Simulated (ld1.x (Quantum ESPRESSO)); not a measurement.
# Pseudopotential generation for selenium: TM, LDA (PW92), part 2 of 2

Do these settings give a usable potential? It is generated, then checked for transferability, scattering, ghosts and hardness.

ld1.x (Quantum ESPRESSO) 7.5; LDA (PW92), scalar-relativistic. The steps go on from the part before.

## 3. Testing the new file in other configurations

Se.test.in reads:

```
 &input
   title='Se', zed=34., rel=1, dft='PW', iswitch=2,
   config='[Ar] 3d10 4s2 4p4 4f-2'
 /
 &test
   file_pseudo='Se.UPF', nconf=10,
   configts(1)='3s2 3p6 3d10 4s2 4p4',
   configts(2)='3s2 3p6 3d10 4s2 4p3',
   configts(3)='3s2 3p6 3d10 4s2 4p2',
   configts(4)='3s2 3p6 3d10 4s2 4p1',
   configts(5)='3s2 3p6 3d10 4s1 4p5',
   configts(6)='3s2 3p6 3d10 4s0 4p6',
   configts(7)='3s2 3p5 3d10 4s2 4p4',
   configts(8)='3s1 3p6 3d10 4s2 4p4',
   configts(9)='3s2 3p6 3d10 4s2 4p4', lsdts(9)=1,
   configts(10)='3s2 3p6 3d10 4s2 4p3', lsdts(10)=1
 /
```

Run with:

```bash
$ ld1.x < Se.test.in > Se.test.out
```

Se.test.out, the pseudopotential blocks, each with the warnings that came before it:

```text
     ---------------------- Testing the pseudopotential ----------------------

     Se
     scalar relativistic calculation

     atomic number is 34.00   valence charge is 24.00
     dft =PW   lsd =0 sic =0 latt =0  beta=0.20 tr2=1.0E-14
     mesh =1211 r(mesh) =  99.34906 xmin = -7.00 dx = 0.01250

     n l     nl             e AE (Ry)        e PS (Ry)    De AE-PS (Ry)
     1 0     3S   1( 2.00)      -15.63059      -15.63107        0.00048
     2 1     3P   1( 6.00)      -11.22342      -11.22398        0.00055
     3 2     3D   1(10.00)       -3.92390       -3.92384       -0.00007
     2 0     4S   1( 2.00)       -1.28499       -1.31325        0.02826  !
     3 1     4P   1( 4.00)       -0.48916       -0.49404        0.00488

     eps = 5.0E-15  iter = 17

     Etot =   -4853.578345 Ry,   -2426.789173 Ha,  -66036.297513 eV
     Etotps =  -744.063112 Ry,    -372.031556 Ha,  -10123.494365 eV

     Ekin =     488.119541 Ry,     244.059771 Ha,    6641.204687 eV
     Encl =   -1559.052009 Ry,    -779.526005 Ha,  -21211.983203 eV
     Ehrt =     619.602648 Ry,     309.801324 Ha,    8430.123484 eV
     Ecxc =     -56.420717 Ry,     -28.210358 Ha,    -767.642961 eV
     Epseu=    -236.312575 Ry,    -118.156287 Ha,   -3215.196372 eV

     ---------------------- End of pseudopotential test ----------------------

     ---------------------- Testing the pseudopotential ----------------------

     Se
     scalar relativistic calculation

     atomic number is 34.00   valence charge is 24.00
     dft =PW   lsd =0 sic =0 latt =0  beta=0.20 tr2=1.0E-14
     mesh =1211 r(mesh) =  99.34906 xmin = -7.00 dx = 0.01250

     n l     nl             e AE (Ry)        e PS (Ry)    De AE-PS (Ry)
     1 0     3S   1( 2.00)      -16.40398      -16.40832        0.00434
     2 1     3P   1( 6.00)      -11.99663      -12.00097        0.00434
     3 2     3D   1(10.00)       -4.69557       -4.69947        0.00390
     2 0     4S   1( 2.00)       -1.99031       -2.02337        0.03306  !
     3 1     4P   1( 3.00)       -1.14542       -1.15356        0.00814  !

     eps = 5.4E-15  iter = 17

     Etot =   -4852.769589 Ry,   -2426.384795 Ha,  -66025.293827 eV
     Etotps =  -743.247740 Ry,    -371.623870 Ha,  -10112.400664 eV
     dEtot_ae =       0.808756 Ry
     dEtot_ps =       0.815372 Ry,   Delta E=      -0.006616 Ry

     Ekin =     487.588709 Ry,     243.794355 Ha,    6633.982351 eV
     Encl =   -1540.354005 Ry,    -770.177003 Ha,  -20957.583896 eV
     Ehrt =     601.726653 Ry,     300.863326 Ha,    8186.908179 eV
     Ecxc =     -55.822000 Ry,     -27.911000 Ha,    -759.496995 eV
     Epseu=    -236.387097 Ry,    -118.193549 Ha,   -3216.210303 eV

     ---------------------- End of pseudopotential test ----------------------

     ---------------------- Testing the pseudopotential ----------------------

     Se
     scalar relativistic calculation

     atomic number is 34.00   valence charge is 24.00
     dft =PW   lsd =0 sic =0 latt =0  beta=0.20 tr2=1.0E-14
     mesh =1211 r(mesh) =  99.34906 xmin = -7.00 dx = 0.01250

     n l     nl             e AE (Ry)        e PS (Ry)    De AE-PS (Ry)
     1 0     3S   1( 2.00)      -17.30602      -17.31435        0.00833  !
     2 1     3P   1( 6.00)      -12.89821      -12.90642        0.00821  !
     3 2     3D   1(10.00)       -5.59418       -5.60233        0.00814  !
     2 0     4S   1( 2.00)       -2.78630       -2.82478        0.03848  !
     3 1     4P   1( 2.00)       -1.88919       -1.90078        0.01158  !

     eps = 3.7E-15  iter = 20

     Etot =   -4851.258877 Ry,   -2425.629438 Ha,  -66004.739535 eV
     Etotps =  -741.726935 Ry,    -370.863467 Ha,  -10091.709057 eV
     dEtot_ae =       2.319469 Ry
     dEtot_ps =       2.336177 Ry,   Delta E=      -0.016708 Ry

     Ekin =     486.734931 Ry,     243.367466 Ha,    6622.366109 eV
     Encl =   -1518.532012 Ry,    -759.266006 Ha,  -20660.680555 eV
     Ehrt =     581.775308 Ry,     290.887654 Ha,    7915.456303 eV
     Ecxc =     -55.126449 Ry,     -27.563224 Ha,    -750.033544 eV
     Epseu=    -236.578713 Ry,    -118.289357 Ha,   -3218.817370 eV

     ---------------------- End of pseudopotential test ----------------------

     ---------------------- Testing the pseudopotential ----------------------

     Se
     scalar relativistic calculation

     atomic number is 34.00   valence charge is 24.00
     dft =PW   lsd =0 sic =0 latt =0  beta=0.20 tr2=1.0E-14
     mesh =1211 r(mesh) =  99.34906 xmin = -7.00 dx = 0.01250

     n l     nl             e AE (Ry)        e PS (Ry)    De AE-PS (Ry)
     1 0     3S   1( 2.00)      -18.31485      -18.32732        0.01247  !
     2 1     3P   1( 6.00)      -13.90628      -13.91843        0.01215  !
     3 2     3D   1(10.00)       -6.59766       -6.61035        0.01269  !
     2 0     4S   1( 2.00)       -3.65172       -3.69620        0.04448  !
     3 1     4P   1( 1.00)       -2.70093       -2.71609        0.01517  !

     eps = 7.5E-15  iter = 20

     Etot =   -4848.969198 Ry,   -2424.484599 Ha,  -65973.586869 eV
     Etotps =  -739.423523 Ry,    -369.711761 Ha,  -10060.369538 eV
     dEtot_ae =       4.609147 Ry
     dEtot_ps =       4.639589 Ry,   Delta E=      -0.030442 Ry

     Ekin =     485.553713 Ry,     242.776856 Ha,    6606.294811 eV
     Encl =   -1494.106730 Ry,    -747.053365 Ha,  -20328.357657 eV
     Ehrt =     560.402658 Ry,     280.201329 Ha,    7624.666586 eV
     Ecxc =     -54.367332 Ry,     -27.183666 Ha,    -739.705240 eV
     Epseu=    -236.905831 Ry,    -118.452916 Ha,   -3223.268037 eV

     ---------------------- End of pseudopotential test ----------------------

     ---------------------- Testing the pseudopotential ----------------------

     Se
     scalar relativistic calculation

     atomic number is 34.00   valence charge is 24.00
     dft =PW   lsd =0 sic =0 latt =0  beta=0.20 tr2=1.0E-14
     mesh =1211 r(mesh) =  99.34906 xmin = -7.00 dx = 0.01250

     n l     nl             e AE (Ry)        e PS (Ry)    De AE-PS (Ry)
     1 0     3S   1( 2.00)      -15.74892      -15.75558        0.00666  !
     2 1     3P   1( 6.00)      -11.34112      -11.34788        0.00676  !
     3 2     3D   1(10.00)       -4.03921       -4.04535        0.00614  !
     2 0     4S   1( 1.00)       -1.34619       -1.37700        0.03081  !
     3 1     4P   1( 5.00)       -0.53376       -0.53990        0.00614  !

     eps = 9.7E-15  iter = 19

     Etot =   -4852.774145 Ry,   -2426.387072 Ha,  -66025.355808 eV
     Etotps =  -743.234838 Ry,    -371.617419 Ha,  -10112.225129 eV
     dEtot_ae =       0.804201 Ry
     dEtot_ps =       0.828274 Ry,   Delta E=      -0.024073 Ry

     Ekin =     489.355821 Ry,     244.677910 Ha,    6658.025125 eV
     Encl =   -1556.107343 Ry,    -778.053672 Ha,  -21171.918980 eV
     Ehrt =     617.056304 Ry,     308.528152 Ha,    8395.478718 eV
     Ecxc =     -56.305757 Ry,     -28.152878 Ha,    -766.078848 eV
     Epseu=    -237.233863 Ry,    -118.616932 Ha,   -3227.731143 eV

     ---------------------- End of pseudopotential test ----------------------

     ---------------------- Testing the pseudopotential ----------------------

     Se
     scalar relativistic calculation

     atomic number is 34.00   valence charge is 24.00
     dft =PW   lsd =0 sic =0 latt =0  beta=0.20 tr2=1.0E-14
     mesh =1211 r(mesh) =  99.34906 xmin = -7.00 dx = 0.01250

     n l     nl             e AE (Ry)        e PS (Ry)    De AE-PS (Ry)
     1 0     3S   1( 2.00)      -15.86188      -15.87478        0.01290  !
     2 1     3P   1( 6.00)      -11.45342      -11.46646        0.01304  !
     3 2     3D   1(10.00)       -4.14913       -4.16155        0.01242  !
     2 0     4S   1( 0.00)       -1.40336       -1.43663        0.03328  !
     3 1     4P   1( 6.00)       -0.57560       -0.58296        0.00736  !

     eps = 4.2E-15  iter = 20

     Etot =   -4851.954000 Ry,   -2425.977000 Ha,  -66014.197177 eV
     Etotps =  -742.389354 Ry,    -371.194677 Ha,  -10100.721723 eV
     dEtot_ae =       1.624345 Ry
     dEtot_ps =       1.673758 Ry,   Delta E=      -0.049414 Ry

     Ekin =     490.654319 Ry,     245.327159 Ha,    6675.692087 eV
     Encl =   -1553.293812 Ry,    -776.646906 Ha,  -21133.638933 eV
     Ehrt =     614.644125 Ry,     307.322063 Ha,    8362.659345 eV
     Ecxc =     -56.200238 Ry,     -28.100119 Ha,    -764.643197 eV
     Epseu=    -238.193747 Ry,    -119.096873 Ha,   -3240.791024 eV

     ---------------------- End of pseudopotential test ----------------------

     BEWARE! Errors in PS-KS equations
     ---------------------- Testing the pseudopotential ----------------------

     Se
     scalar relativistic calculation

     atomic number is 34.00   valence charge is 24.00
     dft =PW   lsd =0 sic =0 latt =0  beta=0.20 tr2=1.0E-14
     mesh =1211 r(mesh) =  99.34906 xmin = -7.00 dx = 0.01250

     n l     nl             e AE (Ry)        e PS (Ry)    De AE-PS (Ry)
     1 0     3S   1( 2.00)      -17.36567      -17.35538       -0.01029  !
     2 1     3P   1( 5.00)      -12.94319      -12.93077       -0.01243  !
     3 2     3D   1(10.00)       -5.60036       -5.59612       -0.00424
     2 0     4S   1( 2.00)       -2.19370       -2.23263        0.03893  !
     3 1     4P   1( 4.00)       -1.28139       -1.28988        0.00850  !

     eps = 8.0E-15  iter = 12

     Etot =   -4841.518494 Ry,   -2420.759247 Ha,  -65872.214874 eV
     Etotps =  -732.003655 Ry,    -366.001828 Ha,   -9959.417096 eV
     dEtot_ae =      12.059852 Ry
     dEtot_ps =      12.059457 Ry,   Delta E=       0.000395 Ry

     Ekin =     494.004482 Ry,     247.002241 Ha,    6721.273378 eV
     Encl =   -1512.624771 Ry,    -756.312386 Ha,  -20580.308450 eV
     Ehrt =     584.403197 Ry,     292.201599 Ha,    7951.210562 eV
     Ecxc =     -54.429660 Ry,     -27.214830 Ha,    -740.553254 eV
     Epseu=    -243.356902 Ry,    -121.678451 Ha,   -3311.039333 eV

     ---------------------- End of pseudopotential test ----------------------

     ---------------------- Testing the pseudopotential ----------------------

     Se
     scalar relativistic calculation

     atomic number is 34.00   valence charge is 24.00
     dft =PW   lsd =0 sic =0 latt =0  beta=0.20 tr2=1.0E-14
     mesh =1211 r(mesh) =  99.34906 xmin = -7.00 dx = 0.01250

     n l     nl             e AE (Ry)        e PS (Ry)    De AE-PS (Ry)
     1 0     3S   1( 1.00)      -17.38199      -17.37266       -0.00933  !
     2 1     3P   1( 6.00)      -12.95779      -12.94786       -0.00994  !
     3 2     3D   1(10.00)       -5.61645       -5.61278       -0.00367
     2 0     4S   1( 2.00)       -2.19472       -2.23371        0.03900  !
     3 1     4P   1( 4.00)       -1.28173       -1.29034        0.00861  !

     eps = 9.5E-15  iter = 15

     Etot =   -4837.094620 Ry,   -2418.547310 Ha,  -65812.025006 eV
     Etotps =  -727.578940 Ry,    -363.789470 Ha,   -9899.215780 eV
     dEtot_ae =      16.483725 Ry
     dEtot_ps =      16.484172 Ry,   Delta E=      -0.000447 Ry

     Ekin =     503.621355 Ry,     251.810678 Ha,    6852.117608 eV
     Encl =   -1512.007380 Ry,    -756.003690 Ha,  -20571.908413 eV
     Ehrt =     584.105415 Ry,     292.052707 Ha,    7947.159025 eV
     Ecxc =     -54.407503 Ry,     -27.203752 Ha,    -740.251791 eV
     Epseu=    -248.890827 Ry,    -124.445413 Ha,   -3386.332208 eV

     ---------------------- End of pseudopotential test ----------------------

     ---------------------- Testing the pseudopotential ----------------------

     Se
     scalar relativistic calculation

     atomic number is 34.00   valence charge is 24.00
     dft =PW   lsd =1 sic =0 latt =0  beta=0.20 tr2=1.0E-14
     mesh =1211 r(mesh) =  99.34906 xmin = -7.00 dx = 0.01250

     n l     nl             e AE (Ry)        e PS (Ry)    De AE-PS (Ry)
     1 0     3S   1( 1.00)      -15.62700      -15.62810        0.00110
     2 1     3P   1( 3.00)      -11.22061      -11.22170        0.00109
     3 2     3D   1( 5.00)       -3.92341       -3.92445        0.00104
     2 0     4S   1( 1.00)       -1.32539       -1.35357        0.02818  !
     3 1     4P   1( 3.00)       -0.52732       -0.53237        0.00506  !
     1 0     3S   2( 1.00)      -15.61668      -15.61656       -0.00012
     2 1     3P   2( 3.00)      -11.20874      -11.20878        0.00003
     3 2     3D   2( 5.00)       -3.90680       -3.90562       -0.00118
     2 0     4S   2( 1.00)       -1.22498       -1.25328        0.02830  !
     3 1     4P   2( 1.00)       -0.43370       -0.43834        0.00463

     eps = 1.7E-15  iter = 23

     Etot =   -4853.624848 Ry,   -2426.812424 Ha,  -66036.930212 eV
     Etotps =  -744.109830 Ry,    -372.054915 Ha,  -10124.129990 eV
     dEtot_ae =      -0.046503 Ry
     dEtot_ps =      -0.046718 Ry,   Delta E=       0.000215 Ry

     Ekin =     488.158533 Ry,     244.079267 Ha,    6641.735197 eV
     Encl =   -1559.266190 Ry,    -779.633095 Ha,  -21214.897280 eV
     Ehrt =     619.790547 Ry,     309.895273 Ha,    8432.679983 eV
     Ecxc =     -56.478726 Ry,     -28.239363 Ha,    -768.432213 eV
     Epseu=    -236.313994 Ry,    -118.156997 Ha,   -3215.215677 eV

     ---------------------- End of pseudopotential test ----------------------

     ---------------------- Testing the pseudopotential ----------------------

     Se
     scalar relativistic calculation

     atomic number is 34.00   valence charge is 24.00
     dft =PW   lsd =1 sic =0 latt =0  beta=0.20 tr2=1.0E-14
     mesh =1211 r(mesh) =  99.34906 xmin = -7.00 dx = 0.01250

     n l     nl             e AE (Ry)        e PS (Ry)    De AE-PS (Ry)
     1 0     3S   1( 1.00)      -16.39371      -16.39912        0.00541  !
     2 1     3P   1( 3.00)      -11.98771      -11.99299        0.00528  !
     3 2     3D   1( 5.00)       -4.69062       -4.69644        0.00582  !
     2 0     4S   1( 1.00)       -2.05437       -2.08728        0.03291  !
     3 1     4P   1( 3.00)       -1.20788       -1.21631        0.00843  !
     1 0     3S   2( 1.00)      -16.37586      -16.37916        0.00330
     2 1     3P   2( 3.00)      -11.96713      -11.97058        0.00345
     3 2     3D   2( 5.00)       -4.66170       -4.66367        0.00197
     2 0     4S   2( 1.00)       -1.87603       -1.90921        0.03318  !
     3 1     4P   2( 0.00)       -1.03481       -1.04243        0.00762  !

     eps = 7.9E-16  iter = 17

     Etot =   -4852.896852 Ry,   -2426.448426 Ha,  -66027.025324 eV
     Etotps =  -743.375593 Ry,    -371.687796 Ha,  -10114.140189 eV
     dEtot_ae =       0.681493 Ry
     dEtot_ps =       0.687519 Ry,   Delta E=      -0.006026 Ry

     Ekin =     487.694224 Ry,     243.847112 Ha,    6635.417951 eV
     Encl =   -1540.826651 Ry,    -770.413325 Ha,  -20964.014569 eV
     Ehrt =     602.124844 Ry,     301.062422 Ha,    8192.325847 eV
     Ecxc =     -55.974667 Ry,     -27.987333 Ha,    -761.574138 eV
     Epseu=    -236.393343 Ry,    -118.196671 Ha,   -3216.295280 eV

     ---------------------- End of pseudopotential test ----------------------
```

1 test gave no usable energy difference (3s2 3p5 3d10 4s2 4p4).

The tests as a table, with energies relative to 3s2 3p6 3d10 4s2 4p4. Spin-polarised rows fill open shells by Hund's rule and count from the unpolarised reference.

| valence configuration | charge | ΔE all-electron (eV) | error AE − PS (meV) |
| --- | --- | --- | --- |
| 3s2 3p6 3d10 4s2 4p3 | +1 | 11.004 | -90 |
| 3s2 3p6 3d10 4s2 4p2 | +2 | 31.558 | -227 |
| 3s2 3p6 3d10 4s2 4p1 | +3 | 62.711 | -414 |
| 3s2 3p6 3d10 4s1 4p5 | 0 | 10.942 | -328 |
| 3s2 3p6 3d10 4s0 4p6 | 0 | 22.100 | -672 |
| 3s1 3p6 3d10 4s2 4p4 | +1 | 224.273 | -6.1 |
| 3s2 3p6 3d10 4s2 4p4 (spin-polarised) | 0 | -0.633 | +2.9 |
| 3s2 3p6 3d10 4s2 4p3 (spin-polarised) | +1 | 9.272 | -82 |

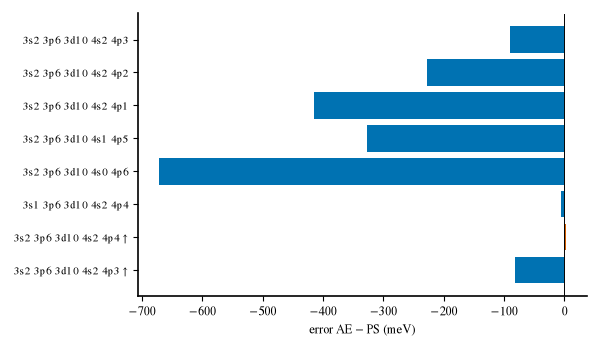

Error of the potential in each test configuration; ↑ marks spin-polarised tests.

## 4. Scattering by logarithmic derivatives

Taken from the files of the generation run. The phase is arctan(r·u′/u) with u = r·R, unwrapped, with energies in Ry. A pole is an energy at which the radial function vanishes at the test radius. The pseudo phase is shifted by a multiple of π to meet the all-electron one at the reference energy. Levels narrower than the energy grid can be missing from the poles. The last column is the largest difference on the grid between −1 and +1 Ry.

```tsv
channel	radius (bohr)	reference (Ry)	poles AE	poles PS	window around the reference with phases within 0.05 rad (Ry)	largest difference near zero (rad)
s	0.70	-15.63	-0.58	-1.22	the whole range	0.011
p	0.70	-11.22	3.02	2.70	the whole range	0.004
d	0.70	-3.92	none	none	the whole range	0.001
f	0.70	0.35	none	none	the whole range	0.000
```

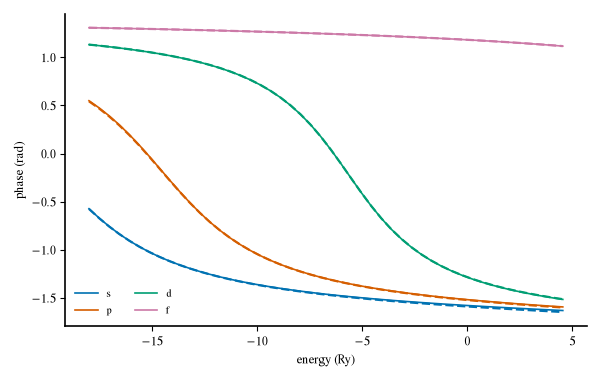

Phases by channel: all-electron solid, pseudo dashed.

## 5. Cutoff and ghost test in a Bessel basis

This step uses the generator's waves and projectors in a separate script. Basis: spherical Bessel functions vanishing at 20 bohr, q² up to the cutoff; potential fixed at the reference.

Even at 400 Ry an occupied level stays 38 mRy from its reference, so no cutoffs are read. The ghost test is not conclusive.

## 6. What came out

This closing draws on all 2 parts.

| quantity | value |
| --- | --- |
| cutoffs | not determined |
| bound ghosts | not determined |
| largest miss of a reference level | 384 meV (4s) |
| largest test error (AE − PS), unpolarised tests | -672 meV, for 3s2 3p6 3d10 4s0 4p6 (1 test unsolved) |
| largest phase difference near zero energy, channels read | 0.011 rad |

What this shows: Already in the reference configuration the 4s level is off by 384 meV; it has no partial wave or projector of its own. The worst unpolarised test, 3s2 3p6 3d10 4s0 4p6, is off by 672 meV on 22.1 eV; by total energies transferability rates as poor. Of the tests 1 gave no usable energy difference, which is a warning in itself. Even at 400 Ry an occupied level stays 38 mRy from its reference, so no cutoffs are read. Ghosts could not be judged. Near zero energy the phases of the channels with partial waves agree within 0.011 rad. In the s channel the atom's pole at -0.58 Ry sits lower, at -1.22 Ry, in the pseudo curve.

The calculation behind this took 2.4 s (wall time) on one thread of Intel Xeon 6975P-C. The machine was shared, so the time is rough.
